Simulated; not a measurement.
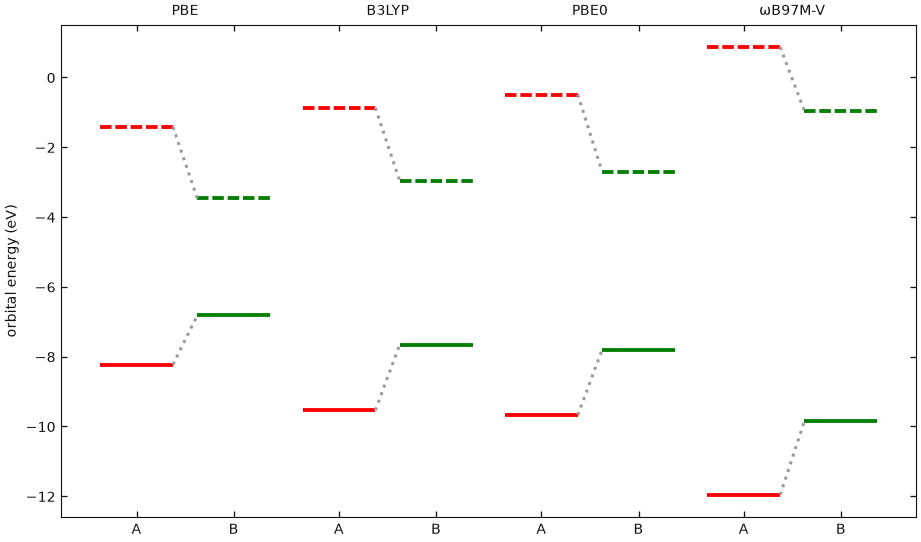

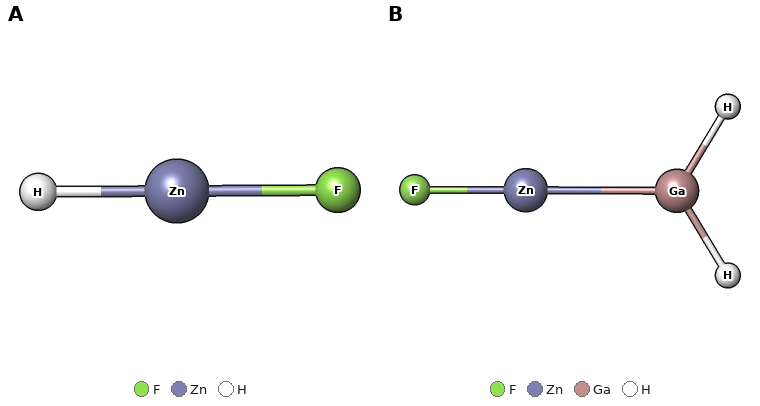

One change: A, ZnHF (SMILES [F][ZnH]), becomes B, ZnGaH₂F (SMILES [F][Zn][GaH2]). H on Zn is replaced by GaH₂. HOMO (solid) and LUMO (dashed) computed in def2-TZVPP at PBE0-D4/def2-TZVP geometries, both minima by their frequencies, gas phase. Empty levels above zero depend strongly on the basis.

**What does the change do to HOMO and LUMO?**

PBE: the HOMO rises by 1.41 eV, the LUMO falls by 2.05 eV, and the separation goes from 6.81 to 3.36 eV. B3LYP: the HOMO rises by 1.88 eV, the LUMO falls by 2.09 eV, and the separation goes from 8.66 to 4.70 eV. PBE0: the HOMO rises by 1.87 eV, the LUMO falls by 2.21 eV, and the separation goes from 9.18 to 5.11 eV. ωB97M-V: the HOMO rises by 2.12 eV, the LUMO falls by 1.84 eV, and the separation goes from 12.83 to 8.87 eV.

**Do the functionals agree on the effect?**

They agree on the direction for both levels; the HOMO shift lies between 1.41 and 2.12 eV and the LUMO shift between −2.21 and −1.84 eV, while the separations themselves differ by up to 6.0 eV between functionals.
